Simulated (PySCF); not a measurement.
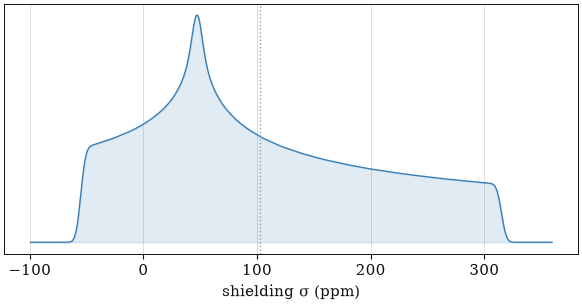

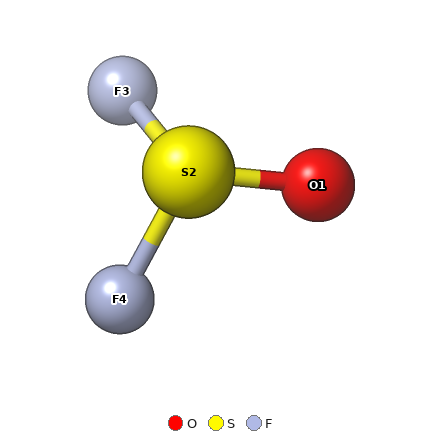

Static powder pattern (¹⁹F) from GIAO shielding tensors of SOF₂, SMILES O=S(F)F, PBE0/pcSseg-2 with PySCF 2.14.0, at a PBE0-D3(BJ)/def2-TZVP geometry (no frequency check); absolute shielding, one fixed geometry of the isolated molecule without any motion, no dipolar terms. The dotted line is the isotropic value; skew is 3(σiso − σ22)/span.

> The pattern belongs to F4. Give the principal values, span and skew.

F4: σ11, σ22, σ33 = −55, 47, 315 ppm, isotropic 102, span 370 ppm, skew 0.45.

The PBE0/pcSseg-2 NMR shielding run behind this (4 atoms in its input) needed 7.7 s on one thread of Arm Neoverse V1, with a peak memory of 0.67 GiB. The host was shared with other jobs.
